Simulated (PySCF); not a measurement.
# Run report: NiCl$_{3}$, frequency calculation

- system: NiCl$_{3}$, multiplicity 4
- method: UKS-based PBE0, Ni def2-SVP, Cl def2-SVP; non-relativistic Hamiltonian; density fitting (PySCF 2.14.0)

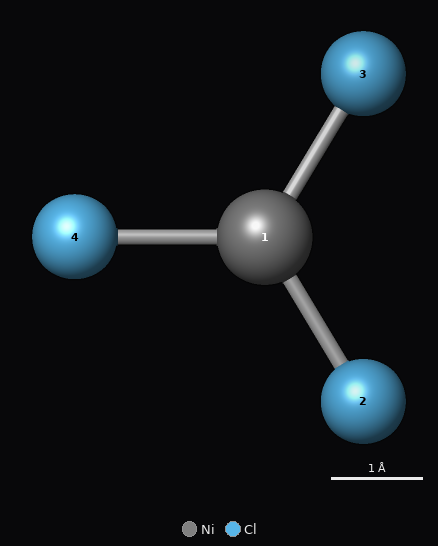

The structure as given in the input (ball-and-stick view, seen on its broad side; atoms are numbered from 1 in the order of the input). Sticks mark near contacts.

Input file:
```python
from pyscf import gto, scf, dft
mol = gto.M(atom='''
Ni    -0.008859    -0.015388     0.012000
Cl     2.103701     0.028152    -0.006593
Cl    -1.031544     1.833651    -0.006052
Cl    -1.057479    -1.836309    -0.007236''',
    basis={'Ni': 'def2-SVP', 'Cl': 'def2-SVP'},
    charge=0, spin=3)
mf = dft.UKS(mol, xc='PBE0')
mf.grids.atom_grid = (75, 302)
aux = {'Ni': 'def2-universal-JKFIT', 'Cl': 'def2-universal-JKFIT'}
mf = mf.density_fit(auxbasis=aux)
mf.conv_tol = 1e-09
mf.diis_space = 10
mf.max_cycle = 60
mf.verbose = 4
mf.kernel()
```

The script is an equivalent of the set-up of the self-consistent field. The run itself was carried out by a driver, which started from the orbitals of the step before it where there was one and computed the further properties.

Machine: 2 threads of Arm Neoverse N1, 98 GiB of memory available, shared host.

Launch command:
```bash
OMP_NUM_THREADS=2 python axn.py task.json out
```

What the program printed:
```
init E= -2887.65586273408
  alpha nocc = 41  HOMO = -0.343235338082567  LUMO = 0.0061003355343745
  beta  nocc = 38  HOMO = -0.324088052570236  LUMO = -0.218663077747182
  HOMO = -0.32408805257  LUMO = -0.218663077747  gap/eV = 2.86876
cycle= 1 E= -2887.65586273407  delta_E= 8.64e-12  |g|= 6.02e-06  |ddm|= 6.27e-06
  alpha nocc = 41  HOMO = -0.343234867861901  LUMO = 0.00610082297428072
  beta  nocc = 38  HOMO = -0.324088072471965  LUMO = -0.218660834496292
  HOMO = -0.324088072472  LUMO = -0.218660834496  gap/eV = 2.86882
Extra cycle  E= -2887.65586273384  delta_E= 2.35e-10  |g|= 2.69e-05  |ddm|= 2e-05
converged SCF energy = -2887.65586273384  <S^2> = 3.757368  2S+1 = 4.0036823
```

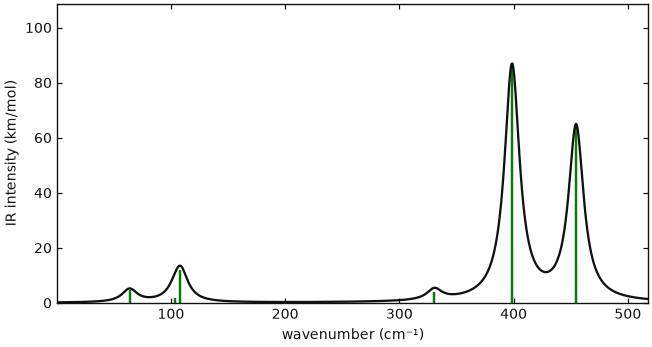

Harmonic infrared spectrum, unscaled: sticks (degenerate modes added up, dark ones marked on the axis) with a Lorentzian envelope of 16 cm⁻¹ full width, scaled to the tallest stick. 6 modes from 64 to 455 cm⁻¹, none imaginary. The strongest line is at 399 cm⁻¹ (87 km/mol). All modes, in cm⁻¹ (km/mol): 64 (4.8), 104 (1.9), 108 (12.0), 331 (4.1), 399 (87), 455 (64).

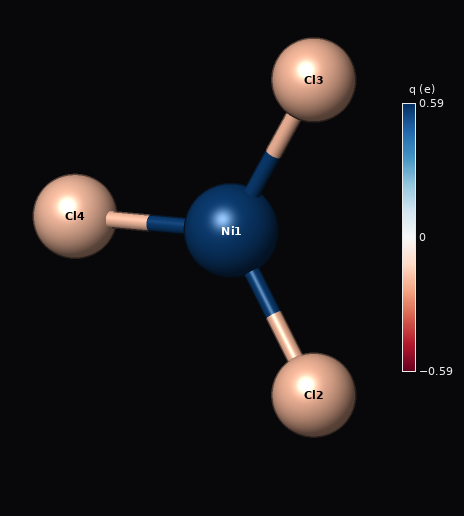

Mulliken charges, as the colour of each atom (ball-and-stick view, seen at a tilt; atoms are numbered from 1 in the order of the input). By element: Ni +0.56 and Cl −0.19 to −0.18 e.

Results in brief:

- outcome: converged
- total energy: −2887.655863 hartree
- ⟨S²⟩: 3.757
- zero-point energy: 0.003326 hartree
- dipole moment: 0.20 D
- wavenumbers, lowest and highest: 64 and 455 cm⁻¹
- wall time: 3.7 min (CPU time 6.6 min)
- peak memory: 1.1 GiB
